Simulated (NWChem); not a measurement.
# GeS (germanium sulfide) at 5 levels

Wanted: a comparison of 5 runs (HF/STO-3G, HF/3-21G, PBE0/def2-SVP, PBE/def2-SVPD, MP2/def2-SVP) of GeS (germanium sulfide). 

Program for the calculation: NWChem 7.3.0.

1 further run of the same task is left out (it didn't finish).

## 1. The system as given

The species is GeS (2 atoms), meant as a singlet with charge 0. As SMILES, `[S+]#[Ge-]`. The bond length is the measured one.

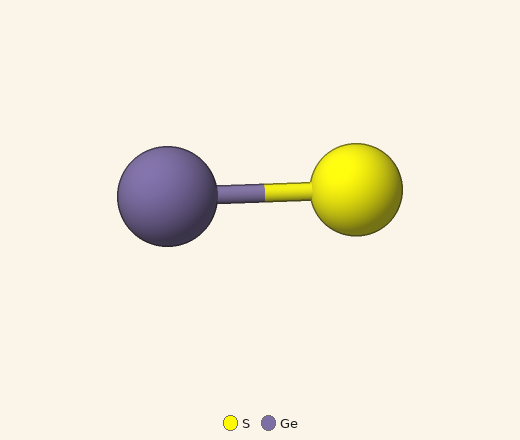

The structure, seen from a chosen angle (sulfur yellow, germanium purple).

## 2. Energy and gradient at HF/STO-3G (run 1)

File work.xyz:

```xyz
2
germanium sulfide (GeS)
S      0.000000     0.000000     0.000000
Ge     0.000000     0.000000     2.012086
```

File run.py:

```python
from ase.io import read
from ase.calculators.nwchem import NWChem

atoms = read('work.xyz')

calc = NWChem(
    label='work',
    theory='scf',
    memory='2200 mb',
    basis='STO-3G',
    basispar='spherical bse',
    scf={'nopen': '0', 'rhf': None, 'thresh': '1e-08', 'maxiter': '80'},
)
atoms.calc = calc

forces = atoms.get_forces()
print("Total energy (eV):", round(atoms.get_potential_energy(), 6))
print("forces (eV/A):")
for s, f in zip(atoms.symbols, forces):
    print(f"{s:2s} {f[0]:10.5f} {f[1]:10.5f} {f[2]:10.5f}")
print("dipole (e A):", atoms.get_dipole_moment().round(4))
```

On the command line:

```
$ export ASE_NWCHEM_COMMAND="nwchem PREFIX.nwi > PREFIX.nwo"
$ python run.py
```

The program printed:

```text
Total energy (eV): -66529.320706
forces (eV/A):
S    -0.00000   -0.00000    4.71653
Ge    0.00000    0.00000   -4.71653
dipole (e A): [0.     0.     0.2613]
```

The calculator wrote work.nwi:

```
title "work"

permanent_dir work

scratch_dir work

start work

geometry units angstrom nocenter noautosym noautoz
  S  0.0000000000000000e+00 0.0000000000000000e+00 0.0000000000000000e+00
  Ge 0.0000000000000000e+00 0.0000000000000000e+00 2.0120860000000000e+00
end

memory 2200 mb

basis spherical bse noprint
   * library STO-3G
end

scf
  nopen 0
  rhf
  thresh 1e-08
  maxiter 80
end

task scf gradient
```

work.nwo:

```text
Northwest Computational Chemistry Package (NWChem) 7.3.0
             --------------------------------------------------------

           Job information
           ---------------

    nwchem branch   = 7.3.0
    use scalapack   = T
    input           = work.nwi
    prefix          = work.
    data base       = work/work.db
    status          = startup
    nproc           =        1

           Memory information
           ------------------

[... 5 lines left out ...]
    hardfail = no
[... 91 lines left out ...]
 Total energy =   -2444.597112
[... 8 lines left out ...]
         Quadratically convergent ROHF
[... 14 lines left out ...]
       Final RHF  results
[... 4 lines left out ...]
      Two-electron energy =   1121.017318557090
[... 36 lines left out ...]
                       ROHF Final Molecular Orbital Analysis
[... 135 lines left out ...]
                 ----------------------------------------
                 |  Time  |  1-e(secs)   |  2-e(secs)   |
                 ----------------------------------------
                 |  CPU   |       0.00   |       0.42   |
                 ----------------------------------------
                 |  WALL  |       0.00   |       0.42   |
                 ----------------------------------------

 Task  times  cpu:        1.6s     wall:        1.6s
 Total times  cpu:        1.6s     wall:        1.6s
```

Run time: 2.8 s. Hardware: 1 thread of AMD EPYC 7R43 (Zen 3), shared host; peak memory 0.096 GiB.

## 3. Energy and gradient at HF/3-21G (run 2)

File run.py:

```python
from ase import Atoms
from ase.calculators.nwchem import NWChem

mol = Atoms(['S', 'Ge'], positions=[
    [0.000000, 0.000000, 0.000000],
    [0.000000, 0.000000, 2.012086],
])

calc = NWChem(
    label='ges',
    theory='scf',
    memory='2200 mb',
    basis='3-21G',
    basispar='spherical bse',
    scf={'nopen': '0', 'rhf': None, 'thresh': '1e-08', 'maxiter': '80'},
)
mol.calc = calc

forces = mol.get_forces()
print("Total energy (eV):", round(mol.get_potential_energy(), 6))
print("forces (eV/A):")
for s, f in zip(mol.symbols, forces):
    print(f"{s:2s} {f[0]:10.5f} {f[1]:10.5f} {f[2]:10.5f}")
print("dipole (e A):", mol.get_dipole_moment().round(4))
```

On the command line:

```
$ export ASE_NWCHEM_COMMAND="nwchem PREFIX.nwi > PREFIX.nwo"
$ python run.py
```

The program printed:

```text
Total energy (eV): -66965.322557
forces (eV/A):
S    -0.00000    0.00000   -1.69765
Ge    0.00000   -0.00000    1.69765
dipole (e A): [0.     0.     0.7574]
```

The calculator wrote ges.nwi:

```
title "ges"

permanent_dir ges

scratch_dir ges

start ges

geometry units angstrom nocenter noautosym noautoz
  S  0.0000000000000000e+00 0.0000000000000000e+00 0.0000000000000000e+00
  Ge 0.0000000000000000e+00 0.0000000000000000e+00 2.0120860000000000e+00
end

memory 2200 mb

basis spherical bse noprint
   * library 3-21G
end

scf
  nopen 0
  rhf
  thresh 1e-08
  maxiter 80
end

task scf gradient
```

ges.nwo:

```text
Northwest Computational Chemistry Package (NWChem) 7.3.0
             --------------------------------------------------------

           Job information
           ---------------

    nwchem branch   = 7.3.0
    use scalapack   = T
    input           = ges.nwi
    prefix          = ges.
    data base       = ges/ges.db
    status          = startup
    nproc           =        1

           Memory information
           ------------------

[... 5 lines left out ...]
    hardfail = no
[... 91 lines left out ...]
 Total energy =   -2461.026684
[... 8 lines left out ...]
         Quadratically convergent ROHF
[... 14 lines left out ...]
       Final RHF  results
[... 4 lines left out ...]
      Two-electron energy =   1104.386781199519
[... 43 lines left out ...]
                       ROHF Final Molecular Orbital Analysis
[... 189 lines left out ...]
                 ----------------------------------------
                 |  Time  |  1-e(secs)   |  2-e(secs)   |
                 ----------------------------------------
                 |  CPU   |       0.00   |       0.46   |
                 ----------------------------------------
                 |  WALL  |       0.00   |       0.46   |
                 ----------------------------------------

 Task  times  cpu:        1.7s     wall:        1.7s
 Total times  cpu:        1.8s     wall:        1.8s
```

It took 2.9 s on 1 thread of AMD EPYC 7R43 (Zen 3), shared host; peak memory 0.096 GiB.

Runs 3 to 4 aren't shown in full; the table further down has their settings and results.

## 4. Energy and forces at MP2/def2-SVP (run 5)

File ges.nw:

```
start ges
memory total 2200 mb

geometry noautosym nocenter noautoz
 S      0.000000     0.000000     0.000000
 Ge     0.000000     0.000000     2.012086
end

basis spherical bse
 * library def2-SVP
end

scf
 thresh 1e-08
 maxiter 80
 print medium
end

mp2
 freeze core 14
 tight
end

task mp2 gradient
```

On the command line:

```
$ nwchem ges.nw > ges.out
```

The program printed:

```text
[...]
  functions       =    50
[...]
  wavefunction    = RHF
[...]
         Total SCF energy =  -2472.541295803196
      One-electron energy =  -3712.991695463847
      Two-electron energy =   1105.794748019594
 Nuclear repulsion energy =    134.655651641056
        Time for solution =      5.9s
[...]
          Total MP2 energy         -2472.873075308305
[...]
                         mp2 ENERGY GRADIENTS
    atom               coordinates                        gradient
                 x          y          z           x          y          z
   1 S       0.000000   0.000000   0.000000    0.000000   0.000000   0.005930
   2 Ge      0.000000   0.000000   3.802291   -0.000000  -0.000000  -0.005930
[...]
```

Run time: 15 s. Hardware: 1 thread of AMD EPYC 7R43 (Zen 3), shared host; peak memory 0.11 GiB.

## 5. All runs side by side

| run | level | iteration cap | module | energy (Eh) | dipole moment (D) | HOMO energy (eV) | LUMO energy (eV) | wall time |
| --- | --- | --- | --- | --- | --- | --- | --- | --- |
| 1 | HF/STO-3G | 80 | scf | -2444.907461 | 1.26 | -6.43 | 5.41 | 2.8 s |
| 2 | HF/3-21G | 80 | scf | -2460.930233 | 3.64 | -10.24 | 0.35 | 2.9 s |
| 3 | PBE0/def2-SVP | 100 | dft | -2474.439452 | 1.97 | -7.90 | -2.25 | 7.2 s |
| 4 | PBE/def2-SVPD | 100 | dft | -2474.367356 | 2.00 | -6.96 | -3.16 | 12 s |
| 5 | MP2/def2-SVP | 80 | mp2 | -2472.873075 | 1.27 | -10.19 | 0.75 | 15 s |

## 6. What came out

| quantity | value |
| --- | --- |
| run 5: total energy | -2472.87308 Eh |
| run 5: dipole moment (of the density that the program reports) | 1.27 D |
| run 5: HOMO energy (Hartree–Fock orbitals) | -10.19 eV |
| run 5: LUMO energy (Hartree–Fock orbitals) | 0.75 eV |
| run 5: HOMO–LUMO gap (Hartree–Fock orbitals) | 10.93 eV |
| run 5: correlation energy (14 core orbitals frozen) | -331.8 mEh |
| run 5: largest force on an atom | 0.305 eV/Å |

In words: The dipole moment (its size) runs from 1.26 D (HF/STO-3G) to 3.64 D (HF/3-21G). Over runs 1, 2, 3, 4 the HOMO–LUMO gap runs from 3.80 eV (PBE/def2-SVPD) to 11.84 eV (HF/STO-3G). The two ends differ in method and basis. Totals of different functionals can't be ranked against each other. In run 1 the basis is minimal, so the values are rough. All runs together took 41 s, the longest 15 s.
